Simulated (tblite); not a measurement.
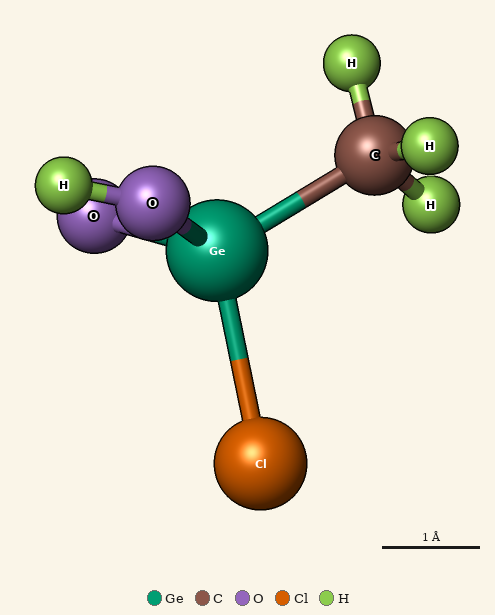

Fig. 1: The input geometry (ball-and-stick view, seen at a tilt). Sticks mark near contacts. Bond lengths as drawn: Cl–Ge 2.25 Å, C–Ge 1.94 Å, C–H 1.04 to 1.08 Å, Ge–O 1.83 to 1.86 Å and H–O 0.97 Å.

# Geometry relaxation, with input and output: CH4ClGeO2

The run: geometry relaxation of CH4ClGeO2, multiplicity 2, SMILES [CH3][Ge]([O])([OH])[Cl]. Method and program: GFN2-xTB geometry optimisation, gas phase (tblite 0.8.0).

**Input**
```
{"job": {"kind": "relax", "xc": "GFN2-xTB", "basis": "xTB"}, "charge": 0, "multiplicity": 2}
Ge     0.689119     0.255095     0.005435
C      1.023009     2.023488    -0.710691
O     -0.437020     0.373865     1.436820
Cl     2.635037    -0.663187     0.647408
O     -0.083022    -0.822850    -1.295705
H      1.116927     2.716259     0.056246
H      0.240044     2.302307    -1.356789
H      1.928043     2.026104    -1.291629
H     -1.196117    -0.190491     1.645917
```

The first line tells a small driver script what to run in tblite; the rest is the geometry in Å.

Run as:
```bash
OMP_NUM_THREADS=1 python <driver script> task.json out
```

**Output**
```
step      E/eV     max force
  0    -510.44684    3.231
  1    -510.75909    2.526
  2    -510.89287    4.566
  3    -511.06608    1.062
  4    -511.11515    0.621
  5    -511.14658    0.602
  6    -511.16000    0.511
  7    -511.18210    0.400
  8    -511.18794    0.395
  9    -511.20957    0.286
 10    -511.21278    0.254
 11    -511.21720    0.172
 12    -511.21905    0.198
 13    -511.22177    0.222
 14    -511.22398    0.217
 15    -511.22600    0.157
 16    -511.22702    0.099
 17    -511.22778    0.103
 18    -511.22862    0.146
 19    -511.22972    0.169
 20    -511.23079    0.135
 21    -511.23170    0.091
 22    -511.23257    0.119
 23    -511.23363    0.168
 24    -511.23478    0.164
 25    -511.23556    0.091
 26    -511.23590    0.047
 27    -511.23610    0.042
 28    -511.23634    0.067
 29    -511.23665    0.082
 30    -511.23696    0.074
 31    -511.23720    0.051
 32    -511.23732    0.036
 33    -511.23748    0.039
 34    -511.23758    0.032
 35    -511.23764    0.022
 36    -511.23769    0.024
 37    -511.23778    0.038
 38    -511.23795    0.059
 39    -511.23821    0.071
 40    -511.23844    0.053
 41    -511.23853    0.024
 42    -511.23856    0.012
 43    -511.23859    0.017
 44    -511.23863    0.022
 45    -511.23868    0.024
 46    -511.23873    0.030
 47    -511.23878    0.021
 48    -511.23882    0.022
 49    -511.23885    0.022
 50    -511.23888    0.016
 51    -511.23890    0.021
 52    -511.23892    0.018
 53    -511.23895    0.018
 54    -511.23899    0.023
 55    -511.23905    0.023
 56    -511.23910    0.025
 57    -511.23916    0.026
 58    -511.23923    0.032
 59    -511.23931    0.027
 60    -511.23936    0.017
 61    -511.23939    0.020
 62    -511.23943    0.023
 63    -511.23949    0.032
 64    -511.23962    0.047
 65    -511.23983    0.060
 66    -511.24007    0.055
 67    -511.24030    0.030
 68    -511.24043    0.022
 69    -511.24046    0.016
 70    -511.24047    0.012
 71    -511.24048    0.004
```

**Trajectory as extended XYZ (Å, eV, eV/Å), 24 of the 25 frames kept, from step=0 to step=71**
```
9
Properties=species:S:1:pos:R:3:forces:R:3 step=0 energy=-510.44684
Ge    0.6891    0.2551    0.0054   -1.5910  -2.7310  -0.6720
C     1.0230    2.0235   -0.7107    0.6810  -0.2730  -0.8210
O    -0.4370    0.3739    1.4368    0.4620   0.0050  -0.3620
Cl    2.6350   -0.6632    0.6474   -0.8570   0.3600  -0.1920
O    -0.0830   -0.8228   -1.2957    1.1940   1.4640   1.9180
H     1.1169    2.7163    0.0562    0.0930   1.0770   1.4720
H     0.2400    2.3023   -1.3568   -1.0530   0.1790  -0.6430
H     1.9280    2.0261   -1.2916    0.4430  -0.2140  -0.1770
H    -1.1961   -0.1905    1.6459    0.6280   0.1340  -0.5220
9
Properties=species:S:1:pos:R:3:forces:R:3 step=3 energy=-511.06608
Ge    0.6309    0.1524   -0.0068   -0.4200  -0.8320  -0.3960
C     1.0357    2.0365   -0.7271   -0.0190   0.2780  -0.0830
O    -0.4112    0.3760    1.4202    0.3120   0.0510  -0.0530
Cl    2.5916   -0.6428    0.6386   -0.5980   0.3630  -0.0750
O    -0.0405   -0.7702   -1.2288    0.4100   0.6220   0.7580
H     1.1179    2.7365    0.0977   -0.0480  -0.2410   0.1240
H     0.2070    2.3036   -1.3743   -0.0480  -0.1220   0.0710
H     1.9525    2.0139   -1.3021    0.0650  -0.1900   0.0310
H    -1.1678   -0.1853    1.6197    0.3480   0.0710  -0.3770
9
Properties=species:S:1:pos:R:3:forces:R:3 step=6 energy=-511.16000
Ge    0.6132    0.1028   -0.0002    0.2760   0.2470   0.2310
C     1.0381    2.0556   -0.7358   -0.0220  -0.0810   0.0200
O    -0.3827    0.3820    1.4158    0.1780   0.0930   0.1520
Cl    2.5422   -0.6114    0.6330   -0.2010   0.2490   0.0600
O    -0.0268   -0.7447   -1.2043   -0.2760  -0.1680  -0.3960
H     1.1147    2.7226    0.1150   -0.0350  -0.2110   0.0560
H     0.1966    2.2955   -1.3732   -0.0070  -0.0580   0.0450
H     1.9604    1.9981   -1.3010   -0.0290  -0.1020   0.0550
H    -1.1397   -0.1799    1.5879    0.1160   0.0310  -0.2230
9
Properties=species:S:1:pos:R:3:forces:R:3 step=9 energy=-511.20957
Ge    0.6180    0.1172   -0.0171   -0.1950  -0.0940  -0.0480
C     1.0310    2.0278   -0.7323   -0.0350   0.0900   0.0080
O    -0.3293    0.4009    1.4503    0.0000  -0.1890  -0.2140
Cl    2.5068   -0.5474    0.6581    0.1490   0.0500   0.0700
O    -0.0603   -0.7313   -1.2293   -0.0040   0.1570   0.1840
H     1.1053    2.6685    0.1410   -0.0180  -0.1550  -0.0530
H     0.1883    2.2815   -1.3653    0.0760  -0.0090   0.0460
H     1.9580    1.9685   -1.2895   -0.0510  -0.0120   0.0180
H    -1.1018   -0.1651    1.5210    0.0770   0.1620  -0.0100
9
Properties=species:S:1:pos:R:3:forces:R:3 step=12 energy=-511.21905
Ge    0.6080    0.1161   -0.0226    0.1820  -0.0430   0.0640
C     1.0280    2.0228   -0.7317    0.0130  -0.0350  -0.0180
O    -0.3121    0.3930    1.4412    0.0240  -0.0220  -0.0470
Cl    2.5149   -0.5272    0.6713    0.0360   0.0750  -0.0060
O    -0.0740   -0.7188   -1.2261   -0.1140  -0.0330  -0.0580
H     1.1019    2.6455    0.1475    0.0010  -0.0090   0.0710
H     0.1896    2.2793   -1.3622   -0.0280   0.0350  -0.0290
H     1.9539    1.9608   -1.2860    0.0150   0.0040  -0.0200
H    -1.0943   -0.1510    1.5057   -0.1280   0.0280   0.0420
9
Properties=species:S:1:pos:R:3:forces:R:3 step=15 energy=-511.22600
Ge    0.6239    0.1047   -0.0264   -0.0020  -0.1240  -0.0960
C     1.0257    2.0146   -0.7322    0.0120   0.0040  -0.0050
O    -0.2989    0.3776    1.4266   -0.0650  -0.0030   0.1380
Cl    2.5341   -0.4981    0.6827    0.0190   0.0330  -0.0420
O    -0.1019   -0.7087   -1.2259    0.0470   0.0030   0.0240
H     1.0988    2.6202    0.1607    0.0050  -0.0010   0.0030
H     0.1893    2.2831   -1.3622   -0.0060   0.0080   0.0140
H     1.9519    1.9560   -1.2863    0.0210   0.0260  -0.0130
H    -1.1070   -0.1289    1.4999   -0.0310   0.0550  -0.0230
9
Properties=species:S:1:pos:R:3:forces:R:3 step=18 energy=-511.22862
Ge    0.6289    0.0889   -0.0297   -0.0820   0.0500   0.1100
C     1.0268    2.0136   -0.7333    0.0070  -0.0010   0.0050
O    -0.2982    0.3724    1.4342    0.0470  -0.0300  -0.0070
Cl    2.5425   -0.4849    0.6801    0.0310   0.0080  -0.0390
O    -0.1070   -0.7089   -1.2271    0.0190  -0.0650  -0.0520
H     1.0987    2.6122    0.1652    0.0080  -0.0170  -0.0170
H     0.1885    2.2852   -1.3603    0.0110  -0.0140   0.0270
H     1.9537    1.9580   -1.2880   -0.0080   0.0200   0.0050
H    -1.1180   -0.1160    1.4960   -0.0320   0.0490  -0.0310
9
Properties=species:S:1:pos:R:3:forces:R:3 step=21 energy=-511.23170
Ge    0.6209    0.0733   -0.0238    0.0400   0.0820  -0.0040
C     1.0292    2.0100   -0.7334   -0.0110  -0.0490   0.0240
O    -0.2918    0.3589    1.4472    0.0090  -0.0600  -0.0460
Cl    2.5584   -0.4644    0.6690   -0.0510   0.0080  -0.0510
O    -0.1073   -0.7172   -1.2326    0.0400  -0.0190   0.0490
H     1.1003    2.5983    0.1696    0.0210   0.0220   0.0370
H     0.1885    2.2854   -1.3532   -0.0220  -0.0190  -0.0090
H     1.9551    1.9639   -1.2896   -0.0090  -0.0180   0.0050
H    -1.1372   -0.0876    1.4838   -0.0160   0.0530  -0.0060
9
Properties=species:S:1:pos:R:3:forces:R:3 step=24 energy=-511.23478
Ge    0.6191    0.0750   -0.0198    0.0580  -0.0420  -0.1480
C     1.0286    2.0011   -0.7284   -0.0200   0.0620   0.0220
O    -0.2843    0.3363    1.4514   -0.0500  -0.0090   0.0470
Cl    2.5648   -0.4461    0.6496   -0.0170  -0.0100  -0.0100
O    -0.0991   -0.7291   -1.2286    0.0410   0.0250   0.0820
H     1.1054    2.5889    0.1769    0.0050   0.0050  -0.0180
H     0.1865    2.2814   -1.3464    0.0050  -0.0200   0.0230
H     1.9532    1.9658   -1.2892   -0.0290  -0.0430   0.0180
H    -1.1582   -0.0527    1.4715    0.0070   0.0320  -0.0160
9
Properties=species:S:1:pos:R:3:forces:R:3 step=27 energy=-511.23610
Ge    0.6235    0.0741   -0.0238   -0.0030  -0.0020   0.0330
C     1.0276    2.0021   -0.7252   -0.0050   0.0160   0.0030
O    -0.2832    0.3262    1.4552    0.0300   0.0130  -0.0170
Cl    2.5670   -0.4399    0.6397    0.0300  -0.0230   0.0150
O    -0.0935   -0.7356   -1.2239   -0.0150  -0.0260  -0.0290
H     1.1082    2.5874    0.1797   -0.0010   0.0330   0.0100
H     0.1848    2.2786   -1.3419   -0.0240   0.0080   0.0090
H     1.9502    1.9631   -1.2877   -0.0090  -0.0300   0.0050
H    -1.1685   -0.0352    1.4650   -0.0020   0.0110  -0.0290
9
Properties=species:S:1:pos:R:3:forces:R:3 step=30 energy=-511.23696
Ge    0.6262    0.0700   -0.0256    0.0080  -0.0010   0.0490
C     1.0249    2.0074   -0.7216   -0.0050  -0.0730   0.0060
O    -0.2787    0.3217    1.4559    0.0130   0.0040  -0.0330
Cl    2.5741   -0.4397    0.6372   -0.0050  -0.0120   0.0020
O    -0.0922   -0.7426   -1.2234   -0.0010  -0.0040  -0.0110
H     1.1095    2.5918    0.1829    0.0010   0.0340   0.0070
H     0.1790    2.2779   -1.3360   -0.0180   0.0260   0.0030
H     1.9456    1.9536   -1.2852   -0.0050   0.0150  -0.0070
H    -1.1723   -0.0197    1.4529    0.0110   0.0110  -0.0170
9
Properties=species:S:1:pos:R:3:forces:R:3 step=33 energy=-511.23748
Ge    0.6285    0.0681   -0.0235    0.0150  -0.0190  -0.0240
C     1.0221    2.0044   -0.7181   -0.0080   0.0100   0.0050
O    -0.2759    0.3204    1.4534   -0.0160   0.0080   0.0140
Cl    2.5764   -0.4430    0.6357   -0.0030  -0.0120   0.0070
O    -0.0893   -0.7462   -1.2224    0.0140   0.0180   0.0160
H     1.1104    2.5978    0.1828   -0.0020  -0.0250  -0.0300
H     0.1752    2.2797   -1.3315    0.0140  -0.0030   0.0220
H     1.9417    1.9504   -1.2845   -0.0190   0.0150  -0.0030
H    -1.1732   -0.0110    1.4452    0.0060   0.0080  -0.0080
9
Properties=species:S:1:pos:R:3:forces:R:3 step=39 energy=-511.23821
Ge    0.6411    0.0613   -0.0203   -0.0030   0.0190   0.0330
C     1.0172    2.0025   -0.7164    0.0100  -0.0440  -0.0090
O    -0.2727    0.3215    1.4536    0.0200  -0.0010  -0.0240
Cl    2.5838   -0.4552    0.6414   -0.0080  -0.0040   0.0050
O    -0.0805   -0.7452   -1.2206    0.0000  -0.0100  -0.0200
H     1.1125    2.5893    0.1842    0.0150   0.0340   0.0610
H     0.1630    2.2781   -1.3156   -0.0450   0.0010  -0.0250
H     1.9288    1.9558   -1.2935    0.0200   0.0060  -0.0270
H    -1.1772    0.0126    1.4243   -0.0100  -0.0010   0.0060
9
Properties=species:S:1:pos:R:3:forces:R:3 step=42 energy=-511.23856
Ge    0.6470    0.0615   -0.0169   -0.0030  -0.0060  -0.0100
C     1.0153    2.0017   -0.7164    0.0010   0.0030   0.0070
O    -0.2719    0.3236    1.4517    0.0060   0.0010  -0.0020
Cl    2.5850   -0.4666    0.6456   -0.0060   0.0060   0.0090
O    -0.0729   -0.7444   -1.2199    0.0020  -0.0010  -0.0100
H     1.1151    2.5869    0.1873    0.0110   0.0050  -0.0040
H     0.1537    2.2755   -1.3089    0.0030  -0.0080   0.0070
H     1.9231    1.9607   -1.3017   -0.0080   0.0020  -0.0040
H    -1.1785    0.0215    1.4162   -0.0060  -0.0010   0.0080
9
Properties=species:S:1:pos:R:3:forces:R:3 step=45 energy=-511.23868
Ge    0.6463    0.0618   -0.0183   -0.0030  -0.0030  -0.0100
C     1.0159    2.0022   -0.7156    0.0000   0.0150  -0.0010
O    -0.2721    0.3258    1.4500   -0.0180  -0.0080   0.0020
Cl    2.5818   -0.4687    0.6492    0.0000   0.0060   0.0060
O    -0.0716   -0.7439   -1.2228    0.0040   0.0010  -0.0030
H     1.1179    2.5902    0.1867    0.0030  -0.0130  -0.0200
H     0.1534    2.2737   -1.3084    0.0060  -0.0020   0.0190
H     1.9219    1.9619   -1.3040   -0.0050  -0.0030   0.0020
H    -1.1774    0.0175    1.4203    0.0150   0.0070   0.0040
9
Properties=species:S:1:pos:R:3:forces:R:3 step=48 energy=-511.23882
Ge    0.6496    0.0585   -0.0194   -0.0020   0.0050   0.0060
C     1.0150    2.0017   -0.7141    0.0030  -0.0120  -0.0090
O    -0.2704    0.3247    1.4481   -0.0160  -0.0090  -0.0050
Cl    2.5823   -0.4708    0.6556   -0.0010   0.0060   0.0010
O    -0.0665   -0.7441   -1.2268    0.0040  -0.0020  -0.0030
H     1.1237    2.5876    0.1877    0.0030   0.0020   0.0050
H     0.1468    2.2700   -1.2984   -0.0160   0.0150   0.0050
H     1.9149    1.9648   -1.3110    0.0120  -0.0090  -0.0040
H    -1.1794    0.0283    1.4154    0.0140   0.0030   0.0030
9
Properties=species:S:1:pos:R:3:forces:R:3 step=51 energy=-511.23890
Ge    0.6497    0.0566   -0.0201    0.0010   0.0020   0.0010
C     1.0150    2.0002   -0.7138   -0.0030   0.0020  -0.0010
O    -0.2697    0.3207    1.4475    0.0130   0.0060   0.0020
Cl    2.5831   -0.4664    0.6569   -0.0010   0.0020   0.0010
O    -0.0643   -0.7455   -1.2291    0.0060   0.0000   0.0020
H     1.1272    2.5853    0.1885    0.0050  -0.0040  -0.0010
H     0.1432    2.2700   -1.2927    0.0000   0.0120   0.0000
H     1.9134    1.9638   -1.3136   -0.0040  -0.0080  -0.0040
H    -1.1816    0.0358    1.4134   -0.0180  -0.0110   0.0000
9
Properties=species:S:1:pos:R:3:forces:R:3 step=54 energy=-511.23899
Ge    0.6483    0.0579   -0.0211   -0.0010  -0.0010   0.0000
C     1.0154    2.0004   -0.7149   -0.0050   0.0170   0.0040
O    -0.2712    0.3213    1.4463   -0.0090   0.0010   0.0060
Cl    2.5802   -0.4651    0.6602    0.0050   0.0020   0.0010
O    -0.0614   -0.7454   -1.2317    0.0030   0.0010   0.0050
H     1.1315    2.5864    0.1868    0.0070  -0.0150  -0.0090
H     0.1418    2.2739   -1.2905    0.0200   0.0020   0.0020
H     1.9131    1.9607   -1.3164   -0.0220  -0.0030  -0.0020
H    -1.1818    0.0304    1.4181    0.0030  -0.0040  -0.0060
9
Properties=species:S:1:pos:R:3:forces:R:3 step=57 energy=-511.23916
Ge    0.6513    0.0579   -0.0205   -0.0040  -0.0010   0.0100
C     1.0135    2.0008   -0.7158    0.0020  -0.0090   0.0080
O    -0.2731    0.3225    1.4442   -0.0230  -0.0060  -0.0020
Cl    2.5788   -0.4675    0.6705    0.0040   0.0080  -0.0030
O    -0.0502   -0.7451   -1.2360   -0.0060  -0.0030   0.0040
H     1.1438    2.5821    0.1857    0.0150   0.0090   0.0190
H     0.1338    2.2804   -1.2777    0.0030   0.0000  -0.0140
H     1.9025    1.9572   -1.3288   -0.0100   0.0030  -0.0130
H    -1.1843    0.0325    1.4155    0.0180   0.0000  -0.0090
9
Properties=species:S:1:pos:R:3:forces:R:3 step=60 energy=-511.23936
Ge    0.6526    0.0555   -0.0191    0.0000   0.0030   0.0020
C     1.0115    1.9997   -0.7143    0.0070  -0.0080   0.0000
O    -0.2761    0.3179    1.4431    0.0010   0.0020  -0.0030
Cl    2.5799   -0.4602    0.6783    0.0010   0.0060  -0.0020
O    -0.0390   -0.7477   -1.2400   -0.0120  -0.0030   0.0100
H     1.1621    2.5755    0.1878    0.0100   0.0120   0.0040
H     0.1271    2.2888   -1.2637   -0.0110  -0.0050   0.0050
H     1.8883    1.9510   -1.3438    0.0110   0.0040  -0.0070
H    -1.1902    0.0402    1.4088   -0.0080  -0.0120  -0.0100
9
Properties=species:S:1:pos:R:3:forces:R:3 step=63 energy=-511.23949
Ge    0.6491    0.0569   -0.0189    0.0020   0.0040  -0.0060
C     1.0135    1.9997   -0.7141    0.0040   0.0200  -0.0060
O    -0.2791    0.3169    1.4434    0.0020   0.0050   0.0010
Cl    2.5793   -0.4527    0.6763    0.0040   0.0000   0.0010
O    -0.0428   -0.7490   -1.2380   -0.0070   0.0000   0.0120
H     1.1665    2.5777    0.1876    0.0000  -0.0110  -0.0280
H     0.1301    2.2914   -1.2658    0.0090  -0.0110   0.0280
H     1.8904    1.9482   -1.3443   -0.0020   0.0040   0.0080
H    -1.1909    0.0316    1.4107   -0.0100  -0.0100  -0.0100
9
Properties=species:S:1:pos:R:3:forces:R:3 step=66 energy=-511.24007
Ge    0.6475    0.0620   -0.0152    0.0000   0.0030  -0.0050
C     1.0192    2.0011   -0.7149    0.0010   0.0340  -0.0080
O    -0.2952    0.3187    1.4385   -0.0110   0.0000   0.0000
Cl    2.5779   -0.4372    0.6910    0.0040  -0.0030   0.0020
O    -0.0390   -0.7531   -1.2313    0.0030   0.0000   0.0030
H     1.2090    2.5783    0.1813   -0.0110  -0.0300  -0.0440
H     0.1201    2.3031   -1.2363    0.0370  -0.0110   0.0310
H     1.8754    1.9402   -1.3737   -0.0310   0.0030   0.0240
H    -1.1989    0.0075    1.3977    0.0090   0.0050  -0.0020
9
Properties=species:S:1:pos:R:3:forces:R:3 step=69 energy=-511.24046
Ge    0.6537    0.0614   -0.0118    0.0000   0.0010   0.0030
C     1.0188    2.0007   -0.7140    0.0000  -0.0090   0.0070
O    -0.3050    0.3176    1.4319    0.0020   0.0030  -0.0040
Cl    2.5785   -0.4318    0.7128   -0.0010   0.0010  -0.0010
O    -0.0189   -0.7573   -1.2331    0.0000  -0.0040  -0.0030
H     1.2516    2.5698    0.1747    0.0030   0.0050   0.0130
H     0.1025    2.3142   -1.1929   -0.0130   0.0050  -0.0070
H     1.8443    1.9344   -1.4078    0.0090  -0.0010  -0.0100
H    -1.2095    0.0116    1.3772   -0.0010   0.0000   0.0010
9
Properties=species:S:1:pos:R:3:forces:R:3 step=71 energy=-511.24048
Ge    0.6543    0.0612   -0.0114    0.0000   0.0000   0.0000
C     1.0188    2.0005   -0.7137    0.0000  -0.0010   0.0010
O    -0.3070    0.3171    1.4304    0.0010   0.0030  -0.0030
Cl    2.5781   -0.4296    0.7175   -0.0010   0.0010  -0.0010
O    -0.0146   -0.7583   -1.2344    0.0000  -0.0030   0.0000
H     1.2608    2.5682    0.1738    0.0000  -0.0010   0.0030
H     0.0990    2.3171   -1.1848   -0.0010   0.0010   0.0000
H     1.8383    1.9325   -1.4150    0.0010   0.0000   0.0000
H    -1.2116    0.0119    1.3746    0.0000   0.0000   0.0010
```

**Results in brief**

| quantity | value |
| --- | --- |
| outcome | converged |
| total energy | −511.2405 eV |
| hardware | 1 CPU thread, shared host |
| wall time | 0.75 s |
| peak memory | 0.17 GiB |

Hardware used: one thread of Arm Neoverse V2. The machine was shared with other jobs.
